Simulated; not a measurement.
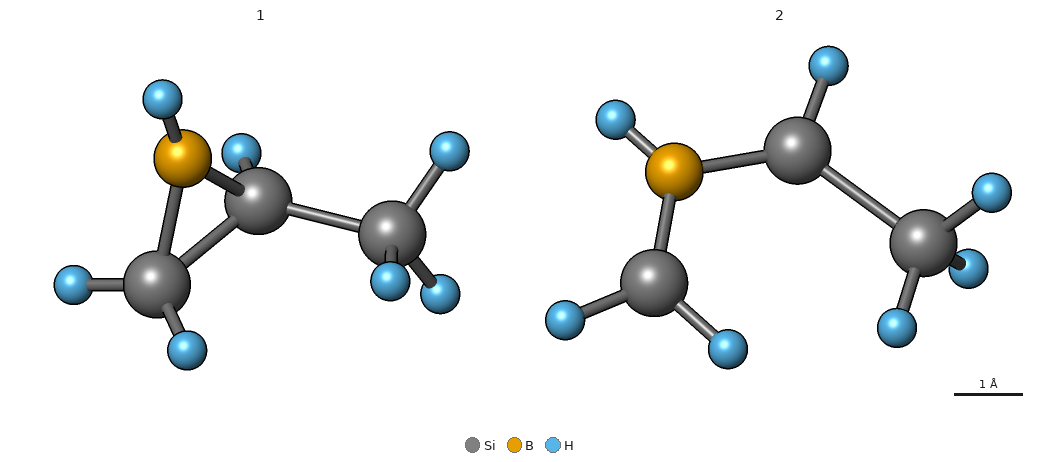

Two geometries of BSi$_{3}$H$_{7}$, drawn at one scale. One is the start of a relaxation, the other its converged end. A ball-and-stick model, seen face on.

All numbers below come from RKS PBE-D4/6-31G. (no spin polarisation; force threshold 0.02 eV/Å; at most 40 steps)

Question: Which geometry has the lower energy?

Answer: Structure 2 is the relaxed one. The run prepares the start of a later molecular dynamics calculation, from a guessed geometry. The atom that moves furthest after the best rigid fit is an H atom (2.24 Å). Largest moves by element: H 2.24 Å, B 1.00 Å, Si 0.83 Å. Some distances before and after: Si–Si 2.128 → 3.201 Å, Si–Si 2.174 → 2.366 Å, B–Si 2.027 → 1.907 Å, H–Si 1.416 → 1.516 Å. Bonds break: Si–Si (2.13 → 3.20 Å). Among the angles between lasting bonds that change: Si–B–Si 64.1° → 113.8°, Si–B–H 150.2° → 122.7°, Si–B–H 145.7° → 123.5°. After 32 accepted moves (34 points after the start) the energy has fallen by 149.8 kJ/mol. Largest force component: 2.1 eV/Å at the start, 0.011 eV/Å at the end. The line search rejected the trial steps at points 12, 27 of the run, counted from 0. Cost: 92 s on 1 thread of Arm Neoverse V1, with other jobs on the host, peak memory 0.11 GiB.
